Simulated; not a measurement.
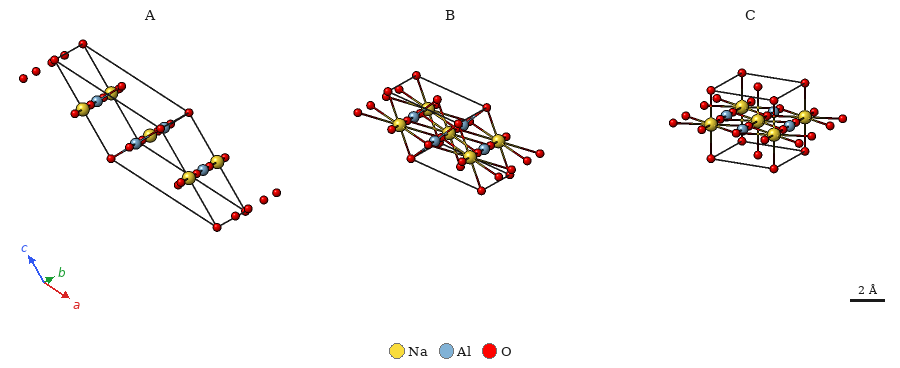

3 geometries from one relaxation of crystalline NaAlO$_{3}$ (a generated structure, set up in C2/m) (coarse preliminary run), in shuffled order. Style: ball-and-stick. Shown: the conventional cell (2 times the calculation's cell), slightly off an axis. Lengths and directions refer to the drawn axes.

All numbers below come from DFT PBE, scalar-relativistic, plane waves, PAW. (plane-wave cutoff 420 eV; k-point mesh 6 × 6 × 4; occupations gaussian; smearing width 0.1 eV; collinear spin; cell and atoms relaxed; force threshold 0.04 eV/Å; at most 70 steps)

> Put them in the order of the run, from the start to the converged end.

C, B, A. They are steps 0, 14, 50, at +1520 meV per atom, +572 meV per atom relative to the last. Over 40 accepted moves (50 points after the start) the energy falls by 1520 meV per atom. The largest force component goes from 0.46 to 0.0035 eV/Å. The pressure goes from 11.48 to 0.11 GPa. The line search rejected the trial step at point 13 of the run. The SCF was repeated 9 times at an unchanged geometry on a basis and grid sized afresh for the cell, which shifted the energy by 169 meV per atom at most. The largest moves relative to the cell, 0.17 Å, are those of O atoms. Na and Al stay in place. The drawn cell changes as follows: a 3.910 → 7.649 Å (+95.6 %), b 8.520 → 7.805 Å (−8.4 %), c 4.138 → 6.835 Å (+65.2 %), β 97.5° → 152.0°; the volume changes by +40.4 %. Among the contacts that change: Al–Na 1.955 → 3.824 Å, Na–O 2.611 → 4.207 Å, Na–O 2.069 → 3.418 Å, Al–O 2.655 → 1.799 Å. New bonds form: Al–O (2.66 → 1.80 Å). Bonds break: Na–O (2.07 → 3.42 Å), Na–O (2.61 → 4.21 Å). The space group stays C2/m (No. 12). The run may lie on a higher electronic state than the lowest, so the end point isn't shown to be the ground-state structure. The run took 5.3 min on 1 thread of Intel(R) Xeon(R) 6975P-C (Granite Rapids), on a shared host, peak memory 0.59 GiB.

Limits of the set-up: the k-point mesh is coarse for a cell with partly filled bands.
